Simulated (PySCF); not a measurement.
# C₈H₅NO₂Ru (RuCp(CO)2(CN)): what the fields show

```xyz
17

Ru    0.1027    0.0382   -0.6061
C     0.6003   -0.8918    1.3761
C    -0.8162   -0.8575    1.2504
C    -1.2300    0.4978    1.1465
C    -0.0542    1.3202    1.2317
C     1.0689    0.4667    1.3741
H     1.2110   -1.7859    1.4855
H    -1.4683   -1.7271    1.1821
H    -2.2559    0.8477    1.0482
H    -0.0319    2.4087    1.2073
H     2.1054    0.7858    1.4753
C     1.6528   -0.2770   -1.5987
O     2.6166   -0.4717   -2.1797
C    -0.5035    1.2723   -1.8708
O    -0.8835    2.0456   -2.6206
C    -0.7962   -1.4025   -1.6466
N    -1.3464   -2.2699   -2.1944
```

Geometry: PBE0-D3(BJ)/def2-SVP; core potentials replace the inner electrons of Ru.

The calculation used PBE0/def2-SVPD, SCF density, gas phase, scalar-relativistic core potentials on the heavy atoms in PySCF.

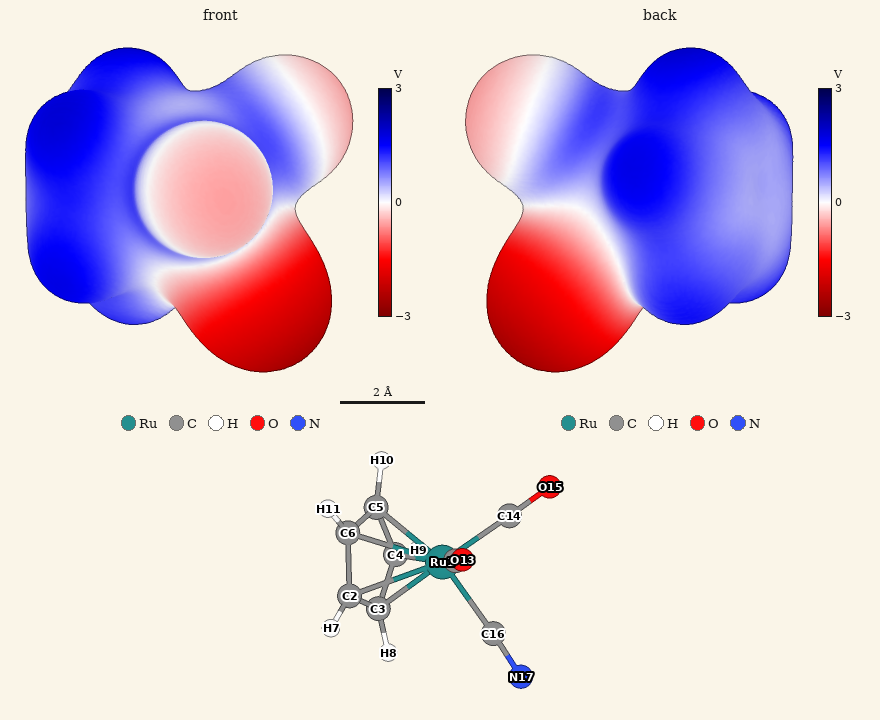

Figure 1. The molecular electrostatic potential painted on the density surface at 0.002 e/bohr³, seen from the front and from behind; red is negative and blue positive. The bare structure is drawn below in the same view.

Describe the electrostatic potential map.

The most negative region (about −2.5 V) lies over N17, the most positive (about +1.8 V) over H10 and H11. N17 is a likely acceptor of a hydrogen bond.

What dipole moment does the calculation give?

Its dipole moment is 7.59 D.

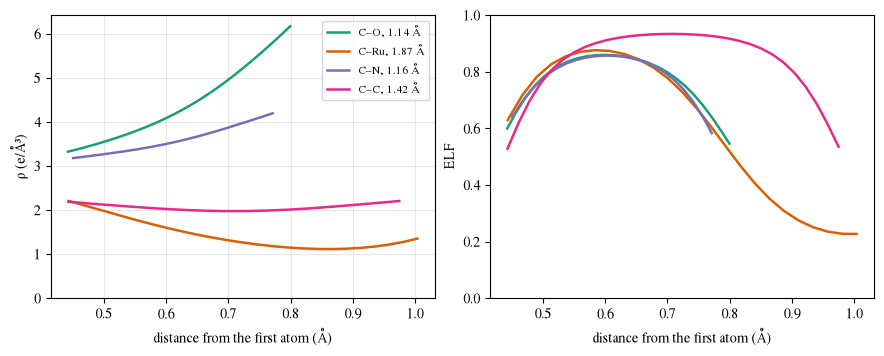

Figure 2. Electron density and electron localisation function along straight lines between neighbouring atoms. The curves leave out the atomic cores.

What can be read from the curves?

C–O (1.14 Å): ρ at the midpoint is about 3.9 e/Å³; the ELF peaks at about 0.85 between the atoms (a short, multiple covalent bond).
C–Ru (1.87 Å): the density is about 1.2 e/Å³ at the midpoint; the ELF peaks at about 0.90 in the valence shell of C, 0.6 Å from its nucleus, and is about 0.25 at the midpoint.
C–N (1.16 Å): ρ is about 3.4 e/Å³ halfway; the ELF peaks at about 0.85 between the atoms: a short, multiple covalent bond.
C–C (1.42 Å): ρ at the midpoint is about 2 e/Å³; the ELF peaks at about 0.95 between the atoms: localised, covalent bonding.

The TDDFT PBE0/def2-SVPD run behind this (17 atoms in its input) took 6.4 min of wall time on one thread of Intel Xeon at 2.5 GHz, with a peak memory of 1.5 GiB. The host was shared with other jobs, which can slow a run.
